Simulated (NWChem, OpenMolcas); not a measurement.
## How basis sets differ on SnNH2F (SMILES [NH2][Sn][F])

The species is SnNH2F (5 atoms), meant as a singlet with charge 0. As SMILES, `[NH2][Sn][F]`. The coordinates come from a PBE0-D4/def2-TZVP relaxation. This is one conformer, not always the lowest.

```csv
atom,x (Å),y (Å),z (Å)
N,-0.3029,0.4955,-0.3933
Sn,0.3389,-0.0537,1.4232
F,0.9669,-1.7759,0.7543
H,-0.7468,1.3693,-0.6291
H,-0.2062,-0.1089,-1.1966
```

Each level gives the dipole moment (D). The values are calculated.

```csv
level,kind,program,value (D),CPU time
HF/ANO-R0 (sfX2C),Hartree–Fock,OpenMolcas,1.13,–
HF/ANO-RCC-MB (DKH2),Hartree–Fock,OpenMolcas,2.82,–
HF/STO-3G,Hartree–Fock,NWChem,1.17,4.4 s
HF/3-21G,Hartree–Fock,NWChem,2.79,8.6 s
HF/def2-SVP (core potential),Hartree–Fock,NWChem,3.12,8.9 s
HF/def2-SVPD (core potential),Hartree–Fock,NWChem,3.12,18 s
```

All-electron rows without a relativistic Hamiltonian named are non-relativistic, while core potentials hold scalar relativity, so basis and relativity change together. The values span 1.13 to 3.12 D. Magnitudes only. Sets without polarisation functions give poor dipoles. CPU times are rough (shared hosts, several kinds of processor).

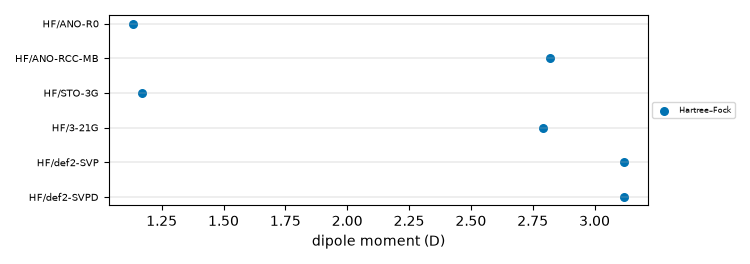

The values of the table, level by level.

Hardware used for the timed runs behind this: one thread of various AMD EPYC and Intel Xeon processors. The machines were shared with other jobs.
